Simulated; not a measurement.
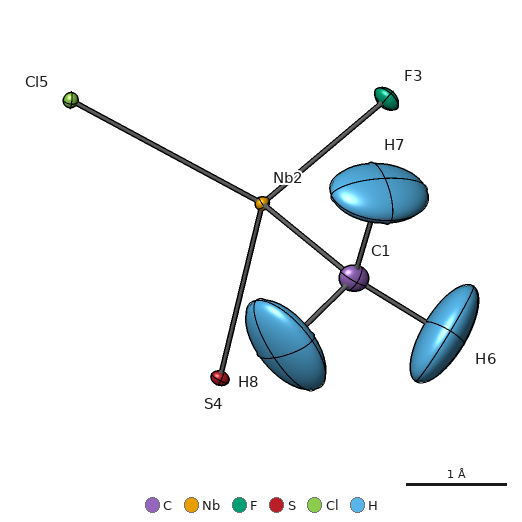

Displacement ellipsoids at the 50 % level, enlarged 1.5 times, from the internal vibrations of the free molecule (harmonic, no overall translation or rotation; no half-axis is drawn under 0.075 Å). Charge 0, singlet. Vibrations computed with RKS PBE0-D4/def2-TZVP, core potentials on Nb. Temperature: 0 K (zero-point motion alone).

Give the displacement parameters, one line for each set of equivalent atoms.

```tsv
atom	U_eq (Å²)	rms amplitudes (Å)
C1	0.0036	0.049, 0.060, 0.069
Nb2	0.00036	0.016, 0.019, 0.021
F3	0.0028	0.038, 0.054, 0.062
S4	0.0012	0.030, 0.032, 0.042
Cl5	0.0012	0.033, 0.034, 0.038
H6	0.0325	0.096, 0.173, 0.242
H7	0.0290	0.091, 0.164, 0.227
H8	0.0327	0.090, 0.173, 0.245
```

Time and hardware: a run of the PBE0-D4/def2-TZVP vibrational analysis behind this (8 atoms in its input) took 2.2 min (wall time) on 4 threads of Arm Neoverse V1. The host was shared, and the program was a development build.
